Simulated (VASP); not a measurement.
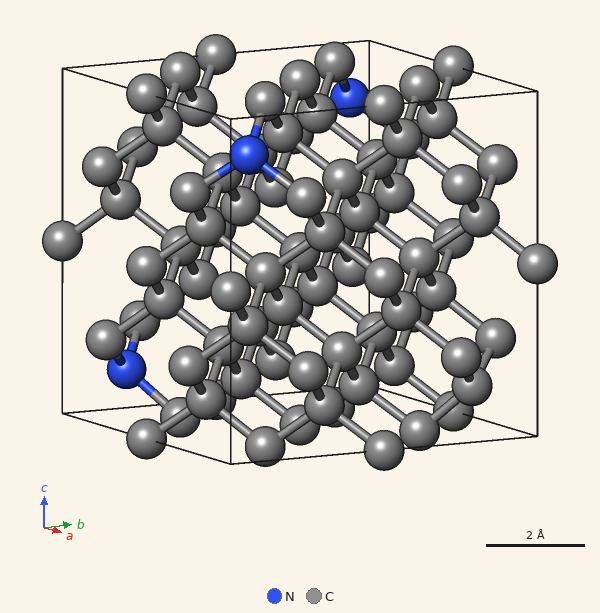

**Figure 1.** The structure (ball-and-stick view of the cell of the calculation, seen at an oblique angle). Near neighbours in the crystal (not all of them lie inside the picture): N has 3 C at 1.47 to 1.48 Å; C has 3 C at 1.54 to 1.56 Å and 1 N at 1.47 to 1.48 Å; C has 4 C at 1.49 to 1.57 Å; C has 3 C at 1.49 Å.

# C₂₀N: hyperfine calculation (part 1 of 4)

- system: C₂₀N (defect cell, 63 atoms in the cell)
- method: Kohn-Sham DFT of a periodic cell, PBE, VASP PAW PBE potentials, recommended, spin-polarised (VASP 6.6.1)

INCAR:
```
PREC     = Accurate       # precision mode
ENCUT    = 420            # plane-wave cutoff, eV
EDIFF    = 1E-7           # SCF threshold, eV
ISMEAR   = 0              # smearing method
SIGMA    = 0.01           # smearing width, eV
LREAL    = F              # projectors in reciprocal space
LASPH    = T              # aspherical terms in the spheres
NELM     = 60             # most SCF steps
ALGO     = Normal         # electronic algorithm
ISIF     = 2              # what is computed and relaxed
LWAVE    = F              # write WAVECAR
LCHARG   = F              # write CHGCAR
ISPIN    = 2              # spin polarisation
MAGMOM   = 0 0 0 0 0 0 0 0 0 0 0 0 0 0 0 0 0 0 0 0 0 0 0 0 0 0 0 0 0 0 0 0 0 0 0 0 0 0 0 0 0 0 0 0 0 0 0 0 0 0 0 0 0 0 1 0 0 0 0 0 0 0 0 # initial moments
LORBIT   = 11             # projections on sites
NUPDOWN  = 1              # fixed moment
GGA      = PE             # functional
LHYPERFINE= T            
NELECT   = 255          
ISYM     = 0            
NCORE    = 4            
NGYROMAG = 3.0777 10.7084
LEFG     = T            
QUAD_EFG = 20.44 0
```

KPOINTS:
```
regular mesh
0
Gamma
  1 1 1
```

POSCAR:
```
C20N                                    
1.0
    7.1440000000      0.0000000000      0.0000000000
    0.0000000000      7.1440000000      0.0000000000
    0.0000000000      0.0000000000      7.1440000000
  N               C             
     3    60
Direct
     0.1349484199566843    0.1349484118766794    0.1370126121374728
     0.1349484237391915    0.8629874097436478    0.8650515832829405
     0.8629874065958618    0.1349484232926051    0.8650515781690336
     0.0053713433641850    0.2492465953517496    0.2494666264501270
     0.1249394074789716    0.3762753363622753    0.3764885793248608
     0.2492465865397997    0.0053713417483396    0.2494666326379242
     0.3762753291452864    0.1249394105853865    0.3764885886045250
     0.2480354876778135    0.2480354856035816    0.0056840861267280
     0.3758977615857224    0.3758977591033646    0.1251620071645014
     0.0000141734789599    0.0000141867686638    0.4999478427327569
     0.1221245553256548    0.1221245680143691    0.6283776215163985
     0.9943159657857482    0.2480354821994686    0.7519645000560479
     0.1221245500018998    0.3716224173769526    0.8778754753118212
     0.2480354913264113    0.9943159775621182    0.7519644830456829
     0.3716224156692616    0.1221245476467536    0.8778754878414073
     0.2494968542908700    0.2494968498744125    0.5021758947898657
     0.3742958047321954    0.3742958124457338    0.6257042333650658
     0.0000141893765906    0.5000521240711046    0.9999858771724710
     0.1242135879693294    0.6267080150950434    0.1230076584764891
     0.9994912533210746    0.7518310236713680    0.2481689659590411
     0.1242135994428910    0.8769923186053313    0.3732919876660649
     0.2503214148245295    0.5013732793304764    0.2495320890579652
     0.3749436410894351    0.6255686142534714    0.3744313379108374
     0.2492466091907955    0.7505333899899479    0.9946286863668277
     0.3723308972005373    0.8775665880684883    0.1224334362818572
     0.0001964306737075    0.4999396555175306    0.5000603618466611
     0.1249394048356208    0.6235113814892700    0.6237246799291963
     0.0053712440556695    0.7505333617501357    0.7507534409736429
     0.2494968576448162    0.4978241278125412    0.7505032017328342
     0.3762753304681560    0.6235113680330387    0.8750605863450488
     0.2503214428333091    0.7504679448230582    0.4986267492271534
     0.3758977851681728    0.8748380212363976    0.6241022347033265
     0.5000521096697823    0.0000141988244738    0.9999858748257676
     0.6267080118825380    0.1242135969368096    0.1230076697326550
     0.5013732762448068    0.2503214174683579    0.2495321032702854
     0.6255686139932312    0.3749436110540540    0.3744313467440021
     0.7518310387764665    0.9994912841815334    0.2481689358700147
     0.8769923151896217    0.1242136133153577    0.3732919919526667
     0.7505333936503417    0.2492466012852845    0.9946286781363067
     0.8775665977723127    0.3723309071139150    0.1224334195005786
     0.4999396599046955    0.0001964279262418    0.5000603755199781
     0.6235113948411508    0.1249394040475507    0.6237246915217015
     0.4978241352918450    0.2494968546281521    0.7505031963491491
     0.6235113874441411    0.3762753301270987    0.8750605877091543
     0.7505333549416661    0.0053712521713404    0.7507534559457507
     0.7504679356258177    0.2503214333918117    0.4986267483135582
     0.8748380257545235    0.3758977857450556    0.6241022353734970
     0.4999396064757801    0.4999395852753239    0.9998035826559929
     0.6238974839949964    0.6238974895656784    0.1241966429709779
     0.4988476445490997    0.7507591626971652    0.2492408549946783
     0.6238976049385772    0.8758032570100469    0.3761023689524869
     0.7507591622508388    0.4988476438104569    0.2492408596326557
     0.8758033372021184    0.6238976409251216    0.3761023436953962
     0.7518307672326539    0.7518307795525034    0.0005090518645481
     0.8622447492840812    0.8622447409731244    0.1377551110483166
     0.5001389757688396    0.5001389894112823    0.4998609763660709
     0.6255687022778338    0.6255686906294851    0.6250562834367530
     0.5013732754835527    0.7504678686199531    0.7496785709204716
     0.6267079984803969    0.8769922571315749    0.8757864831712260
     0.7504678678899503    0.5013732886073573    0.7496785784039122
     0.8769922693162793    0.6267079975674638    0.8757864757322429
     0.7507591126917357    0.7507591222046361    0.5011523095406394
     0.8775665263911728    0.8775665384984835    0.6276690696419883
```

Machine: 8 threads of Intel Xeon (Emerald Rapids), 192 GiB of memory available, shared host.

Run as:
```bash
cat potpaw_PBE.64/N/POTCAR potpaw_PBE.64/C/POTCAR > POTCAR
mpirun -np 8 vasp_std > vasp.out
```

OSZICAR:
```
N       E                     dE             d eps       ncg     rms          rms(c)
DAV:   1     0.801680950832E+03    0.80168E+03   -0.12073E+05   640   0.132E+03
DAV:   2    -0.511531550165E+03   -0.13132E+04   -0.12520E+04   792   0.280E+02
DAV:   3    -0.579264638108E+03   -0.67733E+02   -0.66779E+02   768   0.636E+01
DAV:   4    -0.580862390467E+03   -0.15978E+01   -0.15916E+01   752   0.982E+00
DAV:   5    -0.580925201404E+03   -0.62811E-01   -0.62734E-01   776   0.170E+00    0.322E+01
DAV:   6    -0.565671472116E+03    0.15254E+02   -0.13535E+01   720   0.892E+00    0.191E+01
DAV:   7    -0.560609360879E+03    0.50621E+01   -0.12293E+01   720   0.857E+00    0.519E+00
DAV:   8    -0.560713577376E+03   -0.10422E+00   -0.62152E-01   744   0.225E+00    0.258E+00
DAV:   9    -0.560736572478E+03   -0.22995E-01   -0.79823E-02   752   0.973E-01    0.841E-01
DAV:  10    -0.560738089771E+03   -0.15173E-02   -0.25968E-02   752   0.478E-01    0.266E-01
DAV:  11    -0.560738224700E+03   -0.13493E-03   -0.35986E-03   752   0.176E-01    0.105E-01
DAV:  12    -0.560738360411E+03   -0.13571E-03   -0.66664E-04   760   0.793E-02    0.522E-02
DAV:  13    -0.560738433121E+03   -0.72710E-04   -0.13488E-04   744   0.330E-02    0.296E-02
DAV:  14    -0.560738463506E+03   -0.30385E-04   -0.20107E-05   792   0.134E-02    0.146E-02
DAV:  15    -0.560738474490E+03   -0.10984E-04   -0.80095E-06   736   0.894E-03    0.539E-03
DAV:  16    -0.560738475966E+03   -0.14765E-05   -0.22632E-06   736   0.470E-03    0.156E-03
DAV:  17    -0.560738476068E+03   -0.10120E-06   -0.13779E-07   496   0.126E-03    0.737E-04
DAV:  18    -0.560738476065E+03    0.23610E-08   -0.30783E-08   472   0.529E-04
   1 F= -.56073848E+03 E0= -.56073848E+03  d E =-.438813E-12  mag=     1.0000
```

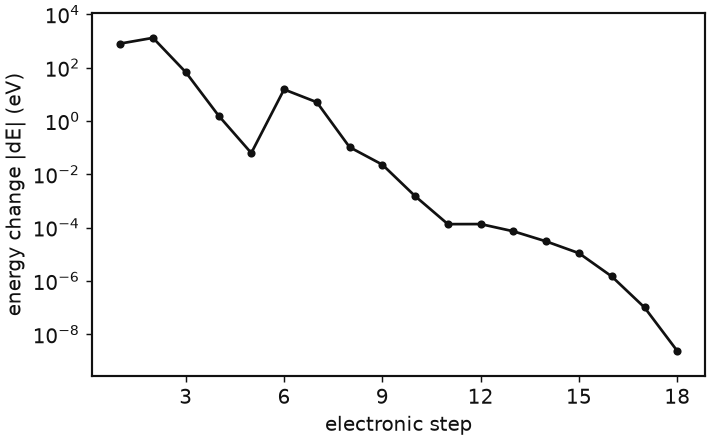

**Figure 2.** Convergence of the self-consistent field: energy change |dE| against the electronic step. It takes 18 electronic steps. The density is held fixed in the first few steps, and dE rises again when its update begins.

Parts of OUTCAR:
```
PREC = Accurate
   ENCUT = 420
   EDIFF = 1E-7
   ISMEAR = 0
   LREAL = F
   LASPH = T
   NELM = 60
   ISIF = 2
   ISPIN = 2
   LORBIT = 11
   NUPDOWN = 1
   GGA = PE
   NELECT = 255
   ISYM = 0

 ion  position               nearest neighbor table
   1  0.135  0.135  0.137-   6 1.47   4 1.47   8 1.48
   2  0.135  0.863  0.865-  24 1.47  28 1.47  14 1.48
   3  0.863  0.135  0.865-  39 1.47  45 1.47  12 1.48
   4  0.005  0.249  0.249-   1 1.47   5 1.54  38 1.56  40 1.56
   5  0.125  0.376  0.376-  26 1.53   4 1.54  16 1.56  22 1.56
   6  0.249  0.005  0.249-   1 1.47   7 1.54  21 1.56  25 1.56
   7  0.376  0.125  0.376-  41 1.53   6 1.54  16 1.56  35 1.56
   8  0.248  0.248  0.006-   1 1.48   9 1.55  15 1.56  13 1.56
   9  0.376  0.376  0.125-  48 1.54   8 1.55  22 1.55  35 1.55
  10  0.000  0.000  0.500-  63 1.54  11 1.54  38 1.54  21 1.54
  11  0.122  0.122  0.628-  10 1.54  12 1.56  14 1.56  16 1.57
  12  0.994  0.248  0.752-   3 1.48  47 1.55  11 1.56  13 1.56
  13  0.122  0.372  0.878-  18 1.54   8 1.56  12 1.56  29 1.57
  14  0.248  0.994  0.752-   2 1.48  32 1.55  11 1.56  15 1.56
  15  0.372  0.122  0.878-  33 1.54   8 1.56  14 1.56  43 1.57
  16  0.249  0.249  0.502-  17 1.54   7 1.56   5 1.56  11 1.57
  17  0.374  0.374  0.626-  29 1.54  43 1.54  16 1.54  56 1.56
  18  0.000  0.500  1.000-  40 1.54  13 1.54  19 1.54  61 1.54
  19  0.124  0.627  0.123-  18 1.54  20 1.55  24 1.56  22 1.56
  20  0.999  0.752  0.248-  55 1.49  19 1.55  21 1.55  53 1.57
  21  0.124  0.877  0.373-  10 1.54  20 1.55   6 1.56  31 1.56
  22  0.250  0.501  0.250-  23 1.54   9 1.55   5 1.56  19 1.56
  23  0.375  0.626  0.374-  22 1.54  31 1.54  50 1.54  56 1.55
  24  0.249  0.751  0.995-   2 1.47  30 1.54  19 1.56  25 1.56
  25  0.372  0.878  0.122-  33 1.54  24 1.56   6 1.56  50 1.57
  26  0.000  0.500  0.500-  27 1.53   5 1.53  53 1.54  47 1.54
  27  0.125  0.624  0.624-  26 1.53  28 1.54  29 1.56  31 1.56
  28  0.005  0.751  0.751-   2 1.47  27 1.54  61 1.56  63 1.56
  29  0.249  0.498  0.751-  17 1.54  30 1.56  27 1.56  13 1.57
  30  0.376  0.624  0.875-  48 1.53  24 1.54  29 1.56  58 1.56
  31  0.250  0.750  0.499-  23 1.54  32 1.55  27 1.56  21 1.56
  32  0.376  0.875  0.624-  41 1.54  14 1.55  31 1.55  58 1.55
  33  0.500  0.000  1.000-  25 1.54  15 1.54  34 1.54  59 1.54
  34  0.627  0.124  0.123-  33 1.54  37 1.55  39 1.56  35 1.56
  35  0.501  0.250  0.250-  36 1.54   9 1.55   7 1.56  34 1.56
  36  0.626  0.375  0.374-  35 1.54  46 1.54  52 1.54  56 1.55
  37  0.752  0.999  0.248-  55 1.49  34 1.55  38 1.55  51 1.57
  38  0.877  0.124  0.373-  10 1.54  37 1.55   4 1.56  46 1.56
  39  0.751  0.249  0.995-   3 1.47  44 1.54  34 1.56  40 1.56
  40  0.878  0.372  0.122-  18 1.54  39 1.56   4 1.56  52 1.57
  41  0.500  0.000  0.500-  42 1.53   7 1.53  51 1.54  32 1.54
  42  0.624  0.125  0.624-  41 1.53  45 1.54  43 1.56  46 1.56
  43  0.498  0.249  0.751-  17 1.54  44 1.56  42 1.56  15 1.57
  44  0.624  0.376  0.875-  48 1.53  39 1.54  43 1.56  60 1.56
  45  0.751  0.005  0.751-   3 1.47  42 1.54  59 1.56  63 1.56
  46  0.750  0.250  0.499-  36 1.54  47 1.55  42 1.56  38 1.56
  47  0.875  0.376  0.624-  26 1.54  12 1.55  46 1.55  60 1.55
  48  0.500  0.500  1.000-  44 1.53  30 1.53  49 1.54   9 1.54
  49  0.624  0.624  0.124-  48 1.54  50 1.55  52 1.55  54 1.57
  50  0.499  0.751  0.249-  23 1.54  51 1.55  49 1.55  25 1.57
  51  0.624  0.876  0.376-  41 1.54  50 1.55  62 1.55  37 1.57
  52  0.751  0.499  0.249-  36 1.54  53 1.55  49 1.55  40 1.57
  53  0.876  0.624  0.376-  26 1.54  52 1.55  62 1.55  20 1.57
  54  0.752  0.752  0.001-  55 1.49  59 1.55  61 1.55  49 1.57
  55  0.862  0.862  0.138-  54 1.49  20 1.49  37 1.49
  56  0.500  0.500  0.500-  23 1.55  36 1.55  57 1.55  17 1.56
  57  0.626  0.626  0.625-  60 1.54  58 1.54  62 1.54  56 1.55
  58  0.501  0.750  0.750-  57 1.54  32 1.55  30 1.56  59 1.56
  59  0.627  0.877  0.876-  33 1.54  54 1.55  45 1.56  58 1.56
  60  0.750  0.501  0.750-  57 1.54  47 1.55  44 1.56  61 1.56
  61  0.877  0.627  0.876-  18 1.54  54 1.55  28 1.56  60 1.56
  62  0.751  0.751  0.501-  57 1.54  51 1.55  53 1.55  63 1.57
  63  0.878  0.878  0.628-  10 1.54  28 1.56  45 1.56  62 1.57

IMPORTANT INFORMATION: All symmetrisations will be switched off!
NOSYMM: (Re-)initialisation of all symmetry stuff for point group C_1.

----------------------------------------------------------------------------------------

                                     Primitive cell

  volume of cell :     364.6064

  direct lattice vectors                    reciprocal lattice vectors
     7.144000000  0.000000000  0.000000000     0.139977604  0.000000000  0.000000000
     0.000000000  7.144000000  0.000000000     0.000000000  0.139977604  0.000000000
     0.000000000  0.000000000  7.144000000     0.000000000  0.000000000  0.139977604

  length of vectors
     7.144000000  7.144000000  7.144000000     0.139977604  0.139977604  0.139977604

  position of ions in fractional coordinates (direct lattice)
     0.134948420  0.134948412  0.137012612
     0.134948424  0.862987410  0.865051583
     0.862987407  0.134948423  0.865051578
     0.005371343  0.249246595  0.249466626
     0.124939407  0.376275336  0.376488579
     0.249246587  0.005371342  0.249466633
     0.376275329  0.124939411  0.376488589
     0.248035488  0.248035486  0.005684086
     0.375897762  0.375897759  0.125162007
     0.000014173  0.000014187  0.499947843
     0.122124555  0.122124568  0.628377622
     0.994315966  0.248035482  0.751964500
     0.122124550  0.371622417  0.877875475
     0.248035491  0.994315978  0.751964483
     0.371622416  0.122124548  0.877875488
     0.249496854  0.249496850  0.502175895
     0.374295805  0.374295812  0.625704233
     0.000014189  0.500052124  0.999985877
     0.124213588  0.626708015  0.123007658
     0.999491253  0.751831024  0.248168966
     0.124213599  0.876992319  0.373291988
     0.250321415  0.501373279  0.249532089
     0.374943641  0.625568614  0.374431338
     0.249246609  0.750533390  0.994628686
     0.372330897  0.877566588  0.122433436
     0.000196431  0.499939656  0.500060362
     0.124939405  0.623511381  0.623724680
     0.005371244  0.750533362  0.750753441
     0.249496858  0.497824128  0.750503202
     0.376275330  0.623511368  0.875060586
     0.250321443  0.750467945  0.498626749
     0.375897785  0.874838021  0.624102235
     0.500052110  0.000014199  0.999985875
     0.626708012  0.124213597  0.123007670
     0.501373276  0.250321417  0.249532103
     0.625568614  0.374943611  0.374431347
     0.751831039  0.999491284  0.248168936
     0.876992315  0.124213613  0.373291992
     0.750533394  0.249246601  0.994628678
     0.877566598  0.372330907  0.122433420
     0.499939660  0.000196428  0.500060376
     0.623511395  0.124939404  0.623724692
     0.497824135  0.249496855  0.750503196
     0.623511387  0.376275330  0.875060588
     0.750533355  0.005371252  0.750753456
     0.750467936  0.250321433  0.498626748
     0.874838026  0.375897786  0.624102235
     0.499939606  0.499939585  0.999803583
     0.623897484  0.623897490  0.124196643
     0.498847645  0.750759163  0.249240855
     0.623897605  0.875803257  0.376102369
     0.750759162  0.498847644  0.249240860
     0.875803337  0.623897641  0.376102344
     0.751830767  0.751830780  0.000509052
     0.862244749  0.862244741  0.137755111
     0.500138976  0.500138989  0.499860976
     0.625568702  0.625568691  0.625056283
     0.501373275  0.750467869  0.749678571
     0.626707998  0.876992257  0.875786483
     0.750467868  0.501373289  0.749678578
     0.876992269  0.626707998  0.875786476
     0.750759113  0.750759122  0.501152310
     0.877566526  0.877566538  0.627669070

  ion indices of the primitive-cell ions
   primitive index   ion index
                 1           1
                 2           2
                 3           3
                 4           4
                 5           5
                 6           6
                 7           7
                 8           8
                 9           9
                10          10
                11          11
                12          12
                13          13
                14          14
                15          15
                16          16
                17          17
                18          18
                19          19
                20          20
                21          21
                22          22
                23          23
                24          24
                25          25
                26          26
                27          27
                28          28
                29          29
                30          30
                31          31
                32          32
                33          33
                34          34
                35          35
                36          36
                37          37
                38          38
                39          39
                40          40
                41          41
                42          42
                43          43
                44          44
                45          45
                46          46
                47          47
                48          48
                49          49
                50          50
                51          51
                52          52
                53          53
                54          54
                55          55
                56          56
                57          57
                58          58
                59          59
                60          60
                61          61
                62          62
                63          63

----------------------------------------------------------------------------------------

 KPOINTS: regular mesh

Automatic generation of k-mesh.
 Grid dimensions read from file:
 generate k-points for:    1    1    1

 Generating k-lattice:

  Cartesian coordinates                     Fractional coordinates (reciprocal lattice)
     0.139977604  0.000000000  0.000000000     1.000000000  0.000000000  0.000000000
     0.000000000  0.139977604  0.000000000     0.000000000  1.000000000  0.000000000
     0.000000000  0.000000000  0.139977604     0.000000000  0.000000000  1.000000000

  Length of vectors
     0.139977604  0.139977604  0.139977604

  Shift w.r.t. Gamma in fractional coordinates (k-lattice)
     0.000000000  0.000000000  0.000000000

 Subroutine IBZKPT returns following result:
 ===========================================

 Found      1 irreducible k-points:

 Following reciprocal coordinates:
            Coordinates               Weight
  0.000000  0.000000  0.000000      1.000000
```

The VASP run behind this (63 atoms in its input) took 51 s on 8 MPI ranks of Intel Xeon Platinum 8559C (Emerald Rapids). The machine was shared with other jobs.
